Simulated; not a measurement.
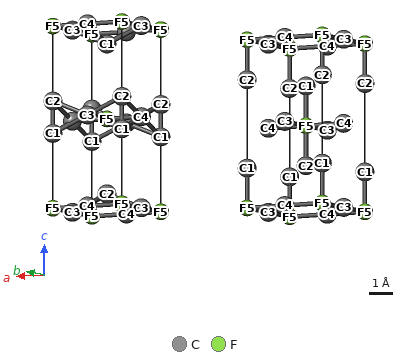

Two geometries of crystalline C$_{4}$F (a generated structure, set up in I4/mmm) (coarse preliminary run), drawn at one scale. One is the start of a relaxation, the other its converged end. Style: ball-and-stick. Shown: the conventional cell (2 times the calculation's cell), from a free direction. Lengths and directions refer to the drawn axes.

Theory: DFT PBE+D3(BJ), scalar-relativistic, plane waves, PAW. Set-up: plane-wave cutoff 420 eV; k-point mesh 6 × 6 × 6; occupations gaussian; smearing width 0.1 eV; no spin polarisation; cell and atoms relaxed; force threshold 0.04 eV/Å; at most 70 steps.

Question: Which geometry has the lower energy?

Answer: The left one is the relaxed one. The energy falls by 1602 meV per atom in 13 accepted moves (17 points after the start). The largest force component goes from 2.8 to 0.004 eV/Å. The pressure goes from −1.44 to 0.08 GPa. The line search rejected the trial step at point 7 of the run. The SCF was repeated 3 times at an unchanged geometry on a basis and grid sized afresh for the cell, which shifted the energy by 0.6 meV per atom at most. The largest moves relative to the cell, 1.41 Å, are those of C1 and C2. C1 goes along +c. F stays in place. The volume changes by −9.0 %, with a = b 3.828 → 3.509 Å (−8.3 %), c 7.496 → 8.122 Å (+8.4 %). Some distances before and after: C1–C2 3.943 → 1.444 Å, C1–F5 1.777 → 3.339 Å, C1–C3 2.748 → 1.897 Å, C3–F5 1.914 → 1.754 Å. New bonds form: C1–C2 (3.94 → 1.44 Å), C1–C3 (2.75 → 1.90 Å), C1–C4 (2.75 → 1.90 Å), C2–C3 (2.75 → 1.90 Å). The space group stays I4/mmm (No. 139). Cost: 42 s on 1 thread of Intel(R) Xeon(R) Platinum 8259CL CPU @ 2.50GHz (Skylake/Cascade Lake), with other jobs on the host, peak memory 0.38 GiB.
